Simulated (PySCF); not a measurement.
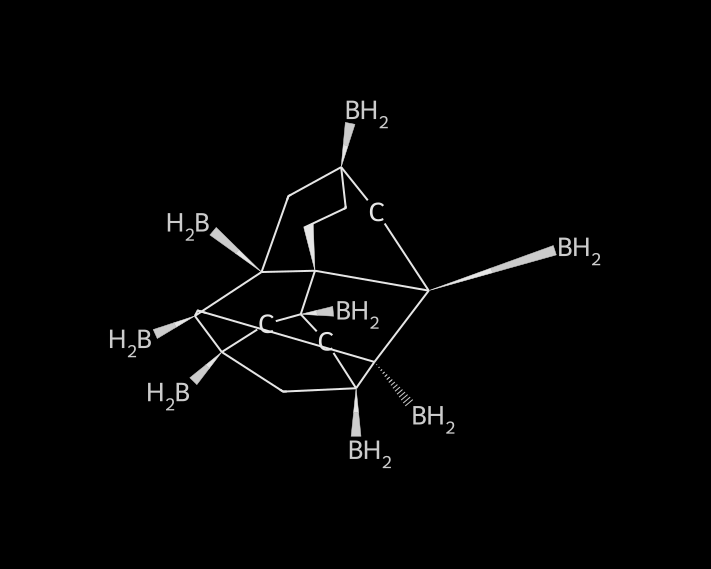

Computed geometry: GFN2-xTB optimisation. No frequency run is at hand to confirm it as a minimum. Method: B3LYP/6-31G*, gas phase (PySCF 2.14.0). Excitations: vertical, Tamm–Dancoff approximation.

Predict the main results.

The species is C17H32B8 (`B[C@@]12CC[C@@]34[C@@]5(B)C[C@]6(B)C[C@](B)(C5)[C@@](B)(C[C@]6(B)[C@]3(B)C1)[C@@]4(B)C2`).
- dipole moment: 0.63 D
- HOMO energy (Kohn–Sham orbital): −6.53 eV
- LUMO energy (Kohn–Sham orbital): −2.60 eV
- HOMO–LUMO gap: 3.93 eV
- mean static polarisability: 247.7 bohr³
- lowest vertical singlet excitation: 3.08 eV
- its oscillator strength: 0.028

The geometry is semi-empirical. Around B such bond lengths and angles can be off by a tenth of an ångström or more and by several degrees, and values that hang on the shape move with them.

The PySCF run behind this (57 atoms in its input) took 3.7 min on 2 threads of Arm Neoverse V2, with a peak memory of 1.7 GiB. The host was shared, so the time is rough.
